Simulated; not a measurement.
# Be2Sn (model cell, started as antifluorite), mode at q = (0, 0.25, -0.5) of 78.8i cm⁻¹, pattern of space group no. 15: energy from the parent against largest atomic shift, fitted and tested on a withheld row

System: Be2Sn (model cell, started as antifluorite), mode at q = (0, 0.25, -0.5) of 78.8i cm⁻¹, pattern of space group no. 15, 4 Sn and 8 Be in the cell. Cell as run: a = 4.074, b = 7.056, c = 7.056 Å, angles 99.6, 90.0, 73.2°, 12 atoms. From the study “Be2Sn (model cell, started as antifluorite): following an unstable mode”.

Method: DFT PBEsol, scalar-relativistic, plane waves, PAW. Settings shared by all rows: cutoff 420 eV, Methfessel-Paxton occupations, smearing width 0.15 eV. Each path keeps the symmetry of its pattern, so a lower phase may lie along a pattern not tried. Spin-orbit coupling is left out, which can matter for the heavy elements here. A phonon run warned that its eigensolver left some bands unconverged in a pass. The starting cell was built on a prototype and not taken from a measurement, so the phase need not exist.

Computed values, one withheld:

```tsv
largest atomic shift (Å)	energy from the parent (meV/atom)
0	0.00
0.04	-0.48
0.08	-1.86
0.14	-5.27
0.22	-11.15
0.32	-16.30
0.45	?
0.6	26.49
```

**Question.** Choose a law, fit it, and give the withheld energy from the parent (largest atomic shift = 0.45 Å).

**Law.** Measured from the parent, where it is zero, the energy is expanded in even powers of the amplitude, as for a mode whose two signs are alike. In symbols, E = c2 u² + c4 u⁴ + c6 u⁶, with energy from the parent in meV/atom.

**Fit.** Least squares on 6 rows gives c2 = -299.686, c4 = 1504.81 and c6 = -1299.86.

```tsv
largest atomic shift (Å)	computed	fit	computed − fit
0.04	-0.48	-0.476	-0.004
0.08	-1.86	-1.857	-0.003
0.14	-5.27	-5.306	0.036
0.22	-11.15	-11.127	-0.023
0.32	-16.30	-16.304	0.004
0.6	26.49	26.490	0.000
```

The quadratic term is negative, so the parent is unstable along this mode; the fit's minimum lies at u = 0.343 Å, 16.5 meV/atom down.

**Prediction.** At largest atomic shift = 0.45 Å the law predicts -9.774 meV/atom. The computed value is -10.13 meV/atom, 0.356 below the prediction (3.6 % of it). The row lies between fitted rows, so this is an interpolation. The miss is 20 times the rms residual of the fit, 0.018.

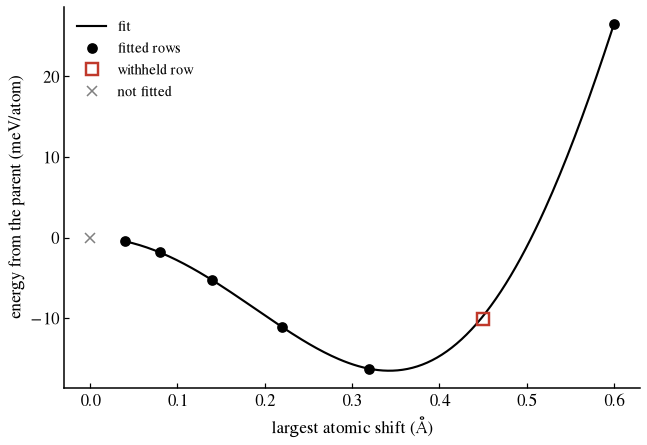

The rows, the fitted law and the withheld row.

Wall times in the study that this comes from, which may hold more runs than are used here (PBEsol, Be2Sn, cutoff 420 eV), all on 4 threads of Arm Neoverse V2, shared host:

| run | atoms | k-mesh | q-mesh | runs | wall time |
| --- | --- | --- | --- | --- | --- |
| SCF | 3 | 6×6×6 | – | 1 | 0.41 s |
| cell relaxation | 3 | 12×12×12 | – | 2 | 1.8 to 4.1 s each |
| SCF | 3 | 12×12×12 | – | 1 | 0.87 s |
| DFPT phonons | 3 | 12×12×12 | – | 1 | 8 s |
| DFPT phonons | 3 | 12×12×12 | 4×4×4 | 1 | 3.9 min |
| SCF | 6 | 8×8×6 | – | 24 | 2.3 to 7.9 s each |
| cell relaxation | 6 | 8×8×6 | – | 4 | 11 to 52 s each |
| cell relaxation | 6 | 8×6×8 | – | 2 | 11 to 12 s each |
| DFPT phonons | 6 | 8×6×8 | – | 2 | 51 s each |
| DFPT phonons | 6 | 8×8×6 | – | 1 | 71 s |
| SCF | 12 | 8×8×6 | – | 9 | 20 to 43 s each |

[Logs are printed without paths, hosts, clocks, repeated set-up lines and the standing remarks that a program may print on its own settings, such as how far it seeks lower states.]

[Hosts, paths, dates, database ids (printed as entryN), source tags and the programs' standing remarks are cut or masked in the printed files.]
